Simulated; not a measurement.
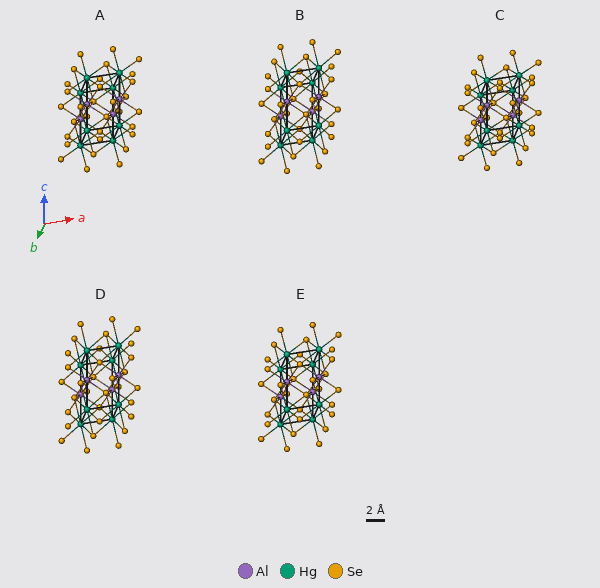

5 geometries from one relaxation of solid AlHgSe₂ (a generated structure, set up in P-3m1) (coarse preliminary run), in shuffled order. Style: ball-and-stick. Shown: the cell of the calculation, from a free direction.

Theory: DFT PBE, scalar-relativistic, plane waves, PAW. Set-up: plane-wave cutoff 420 eV; k-point mesh 6 × 6 × 4; occupations gaussian; smearing width 0.1 eV; no spin polarisation; cell and atoms relaxed; force threshold 0.04 eV/Å; at most 70 steps.

Order the frames from highest to lowest energy.

Answer. C, A, E, B, D. They are steps 0, 1, 2, 3, 8, at +0.594 eV per cell of the calculation, +0.256 eV per cell of the calculation, +0.101 eV per cell of the calculation, +19.5 meV per cell of the calculation relative to the last. The largest moves relative to the cell, 0.19 Å, are those of Se atoms. Al and Hg stay in place. The volume changes by +13.4 %, with a = b 3.851 → 3.783 Å (−1.8 %), c 6.323 → 7.432 Å (+17.5 %). Some distances before and after: Hg–Se 2.867 → 3.182 Å, Al–Se 2.602 → 2.596 Å. The space group stays P-3m1 (No. 164). Over 6 accepted moves (8 points after the start) the energy falls by 0.594 eV per cell of the calculation. The largest force component goes from 0.34 to 0.0017 eV/Å. Pressure: 8.58 GPa at the start and 0.05 GPa at the end. The SCF was repeated twice at an unchanged geometry on a basis and grid sized afresh for the cell, which shifted the energy by 11.6 meV per cell of the calculation at most. The run took 39 s on 1 thread of Arm Neoverse V1, with other jobs on the host, peak memory 0.39 GiB.
